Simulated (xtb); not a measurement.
GeBr2F2: geometry relaxation (part 1 of 2)

The run: geometry relaxation of GeBr2F2. Method and program: GFN2-xTB (xtb 6.7.1 later snapshot).

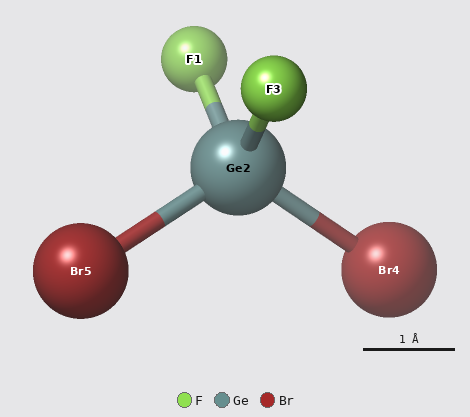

The structure as given in the input (ball-and-stick view, seen at a tilt; atoms are numbered from 1 in the order of the input). Sticks mark near contacts. Bond lengths as drawn: Br–Ge 2.16 to 2.19 Å and F–Ge 1.72 Å.

**The input (geom.xyz)**
```
5

F      1.21189000    -1.23260000     0.39488000
Ge     0.00713000    -0.06503000    -0.00461000
F     -0.70725000     0.35916000     1.50343000
Br    -1.43697000    -0.87657000    -1.38513000
Br     0.96894000     1.81856000    -0.58328000
```

Hardware: 1 thread of Arm Neoverse V1, 24 GiB of memory available, shared host.

Run as:
```bash
xtb geom.xyz -o lax --gfn2 -c 0 > geom.out
```

**Log**
```
* xtb version 6.7.1
   ID    Z sym.   atoms
    1    9 F      1, 3
    2   32 Ge     2
    3   35 Br     4, 5

           -------------------------------------------------
          |                Calculation Setup                |
           -------------------------------------------------

          program call               : xtb geom.xyz -o lax --gfn2 -c 0
          coordinate file            : geom.xyz
          omp threads                :                     1

           -------------------------------------------------
          |                 G F N 2 - x T B                 |
           -------------------------------------------------

      * Hamiltonian:
        H0-scaling (s, p, d)           1.850000    2.230000    2.230000
        zeta-weighting                 0.500000
      * Dispersion:
        s8                             2.700000
        a1                             0.520000
        a2                             5.000000
        s9                             5.000000
      * Repulsion:
        kExp                           1.500000    1.000000
        rExp                           1.000000
      * Coulomb:
        alpha                          2.000000
        third order                    shell-resolved
        anisotropic                    true
        a3                             3.000000
        a5                             4.000000
        cn-shift                       1.200000
        cn-exp                         4.000000
        max-rad                        5.000000

          ...................................................
          :                      SETUP                      :
          :.................................................:
          :  # basis functions                  38          :
          :  # atomic orbitals                  35          :
          :  # shells                           13          :
          :  # electrons                        32          :
          :  max. iterations                   250          :
          :  Hamiltonian                  GFN2-xTB          :
          :  restarted?                      false          :
          :  GBSA solvation                  false          :
          :  PC potential                    false          :
          :  electronic temp.          300.0000000     K    :
          :  accuracy                    1.0000000          :
          :  -> integral cutoff          0.2500000E+02      :
          :  -> integral neglect         0.1000000E-07      :
          :  -> SCF convergence          0.1000000E-05 Eh   :
          :  -> wf. convergence          0.1000000E-03 e    :
          :  Broyden damping             0.4000000          :
          :  net charge                          0          :
          :  unpaired electrons                  0          :
          ...................................................

 iter      E             dE          RMSdq      gap      omega  full diag
   1    -19.1232992 -0.191233E+02  0.143E+01    5.39       0.0  T
   2    -18.4679735  0.655326E+00  0.160E+01    7.50       1.0  T
   3    -19.7440533 -0.127608E+01  0.510E+00    5.56       1.0  T
   4    -19.6930903  0.509630E-01  0.479E+00    5.28       1.0  T
   5    -19.7571998 -0.641095E-01  0.112E+00    5.46       1.0  T
   6    -19.7576018 -0.401968E-03  0.595E-01    5.44       1.0  T
   7    -19.7575102  0.916250E-04  0.450E-01    5.39       1.0  T
   8    -19.7580868 -0.576620E-03  0.608E-02    5.41       1.0  T
   9    -19.7580759  0.108713E-04  0.577E-02    5.40       1.0  T
  10    -19.7580879 -0.119523E-04  0.942E-03    5.41       4.7  T
  11    -19.7580878  0.538324E-07  0.804E-03    5.41       5.6  T
  12    -19.7580880 -0.151028E-06  0.313E-03    5.41      14.3  T
  13    -19.7580880 -0.107710E-07  0.197E-03    5.41      22.8  T
  14    -19.7580880 -0.314146E-08  0.960E-04    5.41      46.6  T
  15    -19.7580880  0.864354E-09  0.821E-04    5.41      54.5  T

   *** convergence criteria satisfied after 15 iterations ***

         #    Occupation            Energy/Eh            Energy/eV
      -------------------------------------------------------------
         1        2.0000           -0.8981825             -24.4408
       ...           ...                  ...                  ...
        10        2.0000           -0.5429403             -14.7742
        11        2.0000           -0.5414956             -14.7348
        12        2.0000           -0.5197396             -14.1428
        13        2.0000           -0.5006825             -13.6243
        14        2.0000           -0.4999753             -13.6050
        15        2.0000           -0.4890575             -13.3079
        16        2.0000           -0.4871139             -13.2550 (HOMO)
        17                         -0.2883950              -7.8476 (LUMO)
        18                         -0.1633751              -4.4457
        19                         -0.1488300              -4.0499
        20                         -0.1265325              -3.4431
        21                         -0.0414699              -1.1285
       ...                                ...                  ...
        35                          2.0496973              55.7751
      -------------------------------------------------------------
                  HL-Gap            0.1987190 Eh            5.4074 eV
             Fermi-level           -0.3877545 Eh          -10.5513 eV

 SCC (total)                   0 d,  0 h,  0 min,  0.007 sec
 SCC setup                      ...        0 min,  0.000 sec (  0.979%)
 Dispersion                     ...        0 min,  0.000 sec (  0.287%)
 classical contributions        ...        0 min,  0.000 sec (  0.066%)
 integral evaluation            ...        0 min,  0.001 sec ( 13.386%)
 iterations                     ...        0 min,  0.004 sec ( 63.972%)
 molecular gradient             ...        0 min,  0.001 sec ( 20.387%)
 printout                       ...        0 min,  0.000 sec (  0.762%)

         :::::::::::::::::::::::::::::::::::::::::::::::::::::
         ::                     SUMMARY                     ::
         :::::::::::::::::::::::::::::::::::::::::::::::::::::
         :: total energy             -19.731707140822 Eh    ::
         :: gradient norm              0.049579930939 Eh/a0 ::
         :: HOMO-LUMO gap              5.407418497117 eV    ::
         ::.................................................::
         :: SCC energy               -19.758086734141 Eh    ::
         :: -> isotropic ES            0.011183926232 Eh    ::
         :: -> anisotropic ES         -0.001221961491 Eh    ::
         :: -> anisotropic XC         -0.026528821374 Eh    ::
         :: -> dispersion             -0.004769041634 Eh    ::
         :: repulsion energy           0.026379593319 Eh    ::
         :: add. restraining           0.000000000000 Eh    ::
         :: total charge               0.000000000000 e     ::
         :::::::::::::::::::::::::::::::::::::::::::::::::::::

      -----------------------------------------------------------
     |                   =====================                   |
     |                        A N C O P T                        |
     |                   =====================                   |
     |               Approximate Normal Coordinate               |
     |                Rational Function Optimizer                |
      -----------------------------------------------------------

          ...................................................
          :                      SETUP                      :
          :.................................................:
          :   optimization level               lax          :
          :   max. optcycles                   200          :
          :   ANC micro-cycles                  20          :
          :   degrees of freedom                 9          :
          :.................................................:
          :   RF solver                   davidson          :
          :   write xtbopt.log                true          :
          :   linear?                        false          :
          :   energy convergence         0.2000000E-04 Eh   :
          :   grad. convergence          0.2500000E-02 Eh/α :
          :   maximum RF displ.          1.0000000          :
          :   Hlow (freq-cutoff)         0.1000000E-01      :
          :   Hmax (freq-cutoff)         5.0000000          :
          :   S6 in model hess.         20.0000000          :
          ...................................................

generating ANC from exact Hessian ...
Using Lindh-Hessian (1995)
 Shifting diagonal of input Hessian by    6.8158952482288530E-003
 Lowest  eigenvalues of input Hessian
    0.000000    0.000000    0.000000    0.000000    0.000000    0.000000
    0.010000    0.014746    0.018393    0.021464    0.068206    0.136117
    0.240257    0.974186    1.193426
 Highest eigenvalues
    0.021464    0.068206    0.136117    0.240257    0.974186    1.193426

........................................................................
.............................. CYCLE    1 ..............................
........................................................................

 iter      E             dE          RMSdq      gap      omega  full diag
   1    -19.7580880 -0.197581E+02  0.120E-04    5.41       0.0  T
   2    -19.7580880 -0.330402E-12  0.530E-05    5.41     844.0  T
   3    -19.7580880  0.592948E-11  0.554E-05    5.41     807.7  T
     SCC iter.                  ...        0 min,  0.001 sec
     gradient                   ...        0 min,  0.001 sec
 * total energy  :   -19.7317071 Eh     change       -0.3011397E-08 Eh
   gradient norm :     0.0495800 Eh/α   predicted     0.0000000E+00 (-100.00%)
   displ. norm   :     0.4109657 α      lambda       -0.1685872E-01
   maximum displ.:     0.2449252 α      in ANC's #6, #5, #2, ...

........................................................................
.............................. CYCLE    2 ..............................
........................................................................

 iter      E             dE          RMSdq      gap      omega  full diag
   1    -19.7496770 -0.197497E+02  0.188E+00    4.08       0.0  T
   2    -19.7501202 -0.443273E-03  0.112E+00    4.10       1.0  T
   3    -19.7484940  0.162624E-02  0.103E+00    4.02       1.0  T
   4    -19.7506034 -0.210939E-02  0.552E-01    4.09       1.0  T
   5    -19.7510335 -0.430061E-03  0.205E-01    4.07       1.0  T
   6    -19.7508107  0.222748E-03  0.301E-01    4.09       1.0  T
   7    -19.7510566 -0.245890E-03  0.324E-02    4.08       1.4  T
   8    -19.7510568 -0.214217E-06  0.125E-02    4.08       3.6  T
   9    -19.7510568 -0.357444E-07  0.905E-03    4.08       4.9  T
  10    -19.7510569 -0.594702E-07  0.451E-03    4.08       9.9  T
  11    -19.7510569 -0.228408E-07  0.225E-03    4.08      19.8  T
  12    -19.7510569 -0.113195E-07  0.560E-04    4.08      79.8  T
  13    -19.7510569 -0.127109E-09  0.134E-04    4.08     333.2  T
     SCC iter.                  ...        0 min,  0.003 sec
     gradient                   ...        0 min,  0.001 sec
 * total energy  :   -19.7372807 Eh     change       -0.5573578E-02 Eh
   gradient norm :     0.0164789 Eh/α   predicted    -0.9853023E-02 (  76.78%)
   displ. norm   :     0.0912878 α      lambda       -0.7961580E-03
   maximum displ.:     0.0641584 α      in ANC's #2, #6, #1, ...

........................................................................
.............................. CYCLE    3 ..............................
........................................................................

 iter      E             dE          RMSdq      gap      omega  full diag
   1    -19.7526398 -0.197526E+02  0.581E-01    4.26       0.0  T
   2    -19.7526960 -0.562758E-04  0.323E-01    4.28       1.0  T
   3    -19.7526931  0.289638E-05  0.165E-01    4.28       1.0  T
   4    -19.7526450  0.481238E-04  0.103E-01    4.29       1.0  T
   5    -19.7526992 -0.542224E-04  0.333E-02    4.28       1.3  T
   6    -19.7526973  0.198712E-05  0.368E-02    4.28       1.2  T
   7    -19.7527002 -0.293472E-05  0.103E-02    4.28       4.3  T
   8    -19.7527003 -0.804087E-07  0.417E-03    4.28      10.7  T
   9    -19.7527003 -0.587667E-08  0.367E-03    4.28      12.2  T
  10    -19.7527003 -0.164997E-07  0.161E-03    4.28      27.7  T
  11    -19.7527003 -0.359232E-08  0.414E-04    4.28     108.0  T
  12    -19.7527003 -0.843485E-10  0.101E-04    4.28     444.9  T
     SCC iter.                  ...        0 min,  0.003 sec
     gradient                   ...        0 min,  0.001 sec
 * total energy  :   -19.7378100 Eh     change       -0.5293161E-03 Eh
   gradient norm :     0.0069944 Eh/α   predicted    -0.4013953E-03 ( -24.17%)
   displ. norm   :     0.0606920 α      lambda       -0.2012582E-03
   maximum displ.:     0.0359650 α      in ANC's #1, #6, #3, ...

........................................................................
.............................. CYCLE    4 ..............................
........................................................................

 iter      E             dE          RMSdq      gap      omega  full diag
   1    -19.7534308 -0.197534E+02  0.396E-01    4.38       0.0  T
   2    -19.7534470 -0.162327E-04  0.230E-01    4.39       1.0  T
   3    -19.7534450  0.202095E-05  0.104E-01    4.39       1.0  T
   4    -19.7534271  0.179462E-04  0.652E-02    4.39       1.0  T
   5    -19.7534483 -0.212678E-04  0.162E-02    4.39       2.8  T
   6    -19.7534473  0.108733E-05  0.225E-02    4.39       2.0  T
   7    -19.7534485 -0.123266E-05  0.635E-03    4.39       7.0  T
   8    -19.7534485 -0.246120E-07  0.120E-03    4.39      37.1  T
   9    -19.7534485 -0.179878E-08  0.574E-04    4.39      77.9  T
  10    -19.7534485 -0.128416E-09  0.288E-04    4.39     155.4  T
     SCC iter.                  ...        0 min,  0.002 sec
     gradient                   ...        0 min,  0.001 sec
 * total energy  :   -19.7379115 Eh     change       -0.1015115E-03 Eh
   gradient norm :     0.0025362 Eh/α   predicted    -0.1010010E-03 (  -0.50%)
   displ. norm   :     0.0169242 α      lambda       -0.2462781E-04
   maximum displ.:     0.0152472 α      in ANC's #5, #4, #2, ...

........................................................................
.............................. CYCLE    5 ..............................
........................................................................

 iter      E             dE          RMSdq      gap      omega  full diag
   1    -19.7533026 -0.197533E+02  0.134E-01    4.36       0.0  T
   2    -19.7533012  0.139116E-05  0.829E-02    4.37       1.0  T
   3    -19.7532925  0.866904E-05  0.637E-02    4.36       1.0  T
   4    -19.7532955 -0.302438E-05  0.480E-02    4.37       1.0  T
   5    -19.7533050 -0.950656E-05  0.939E-03    4.37       4.8  T
   6    -19.7533053 -0.264214E-06  0.302E-03    4.37      14.8  T
   7    -19.7533053 -0.558777E-08  0.974E-04    4.37      45.9  T
   8    -19.7533053 -0.819579E-09  0.379E-04    4.37     118.0  T
     SCC iter.                  ...        0 min,  0.002 sec
     gradient                   ...        0 min,  0.001 sec
 * total energy  :   -19.7379301 Eh     change       -0.1852280E-04 Eh
   gradient norm :     0.0014542 Eh/α   predicted    -0.1231679E-04 ( -33.50%)
   displ. norm   :     0.0426117 α      lambda       -0.2055805E-04
   maximum displ.:     0.0324162 α      in ANC's #5, #1, #3, ...
```

Timing: the xtb run behind this (5 atoms in its input) took 0.05 s of wall time on one thread of Arm Neoverse V1. The machine was shared with other jobs.
